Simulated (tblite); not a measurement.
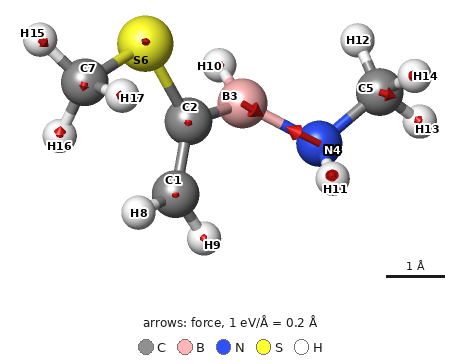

Starting geometry of C4H10BNS with the computed forces as red arrows. A ball-and-stick model, seen from a free direction.

All numbers below come from tblite 0.8.0, GFN2-xTB geometry optimisation, gas phase. 

Question: What follows when this structure is relaxed?

Answer: It isn't relaxed: the largest force vector, on N4, is 3.77 eV/Å. The final displacements have little in common with the starting forces (cosine between the two patterns 0.17). H10 moves most after the best rigid fit: 0.76 Å. By element the largest moves are H 0.76 Å, N 0.52 Å, B 0.43 Å, C 0.31 Å, S 0.17 Å. Near-neighbour distances that change, for instance: B3–N4 1.528 → 1.377 Å, N4–H11 1.048 → 1.011 Å, C5–H13 1.123 → 1.094 Å, C7–H15 1.114 → 1.085 Å. Among the angles between lasting bonds that change: B3–N4–C5 112.4° → 127.7°, B3–N4–H11 113.2° → 120.2°, C1–C2–B3 118.1° → 124.6°. Groups turn about S6–C7 by about 25°. The energy falls by 90.9 kJ/mol in 125 geometry steps.

Run time: the GFN2-xTB geometry optimisation behind this (17 atoms in its input) took 2.3 s of wall time on one thread of Intel Xeon at 2.5 GHz, with a peak memory of 0.18 GiB. The host was shared with other jobs.
